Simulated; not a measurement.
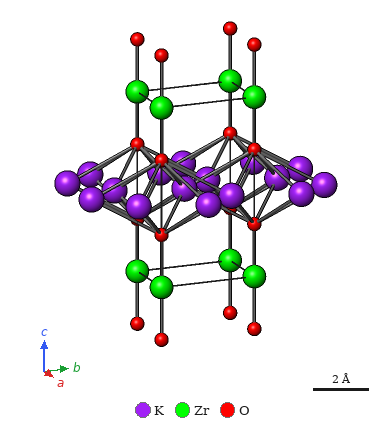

We look at a ball-and-stick model of the crystal slightly off an axis. Lines trace the edges of the conventional unit cell. Neighbours across the faces are drawn wherever a bond reaches them. Cell: a = 4.56 Å, b = 4.56 Å, c = 6.69 Å, α = 90.00°, β = 90.00°, γ = 120.00°.

The cell started as a random cell made by a generator, so it need not be a real form of the compound. Earlier steps of the study may have refined or changed the cell and positions. It was run through an electronic-structure code as a DFT input.

Question: Characterise what is shown.

Answer: The formula is K2ZrO2. The lattice is primitive hexagonal and the space group P6/mmm (No. 191). The cell has 5 atoms, namely 2 K, 1 Zr, 2 O. Zr is coordinated by two O in a linear arrangement at about 2.0 Å. O is surrounded by six K and one Zr (about 3.0 Å to K, 2.0 Å to Zr). With all bonds counted the structure is a three-dimensional framework. Leaving out the bonds to K, what remains is separate ZrO2 groups.

Calculation details: unnamed code, DFT PBE, scalar-relativistic, plane waves, PAW; E_cut = 420 eV, 12×12×6 k-mesh, Gaussian smearing of 0.1 eV, no spin polarisation.

Question: How large a gap does the method give, if there is one?

Answer: A metal: bands cross the Fermi level.

Question: Predict the Bader charges.

Answer: K +0.81 e; Zr +1.19 e; O -1.40 e.

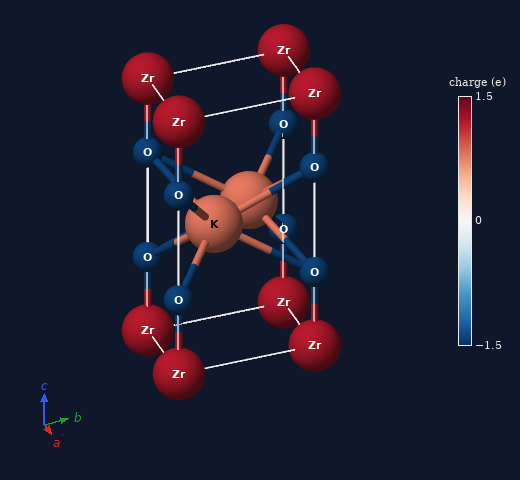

The atoms coloured by those charges. The run's cell of 5 atoms is drawn.

Question: Is this the optimised geometry for these settings?

Answer: Yes. All forces vanish to within 0.01 eV/Å. The pressure is 0.0 GPa, close to zero.

Run time: the PBE single point behind this (5 atoms in its input) took 77 s on one thread of Intel Xeon Platinum 8259CL (Skylake/Cascade Lake), with a peak memory of 0.64 GiB. Command: `dft run input.yaml --threads 1 --pin off --max-ram 2560MiB --backend cpu --events-out ev --progress --plain --runs-dir out`. The host was shared, so the time is rough. The program was a development build.
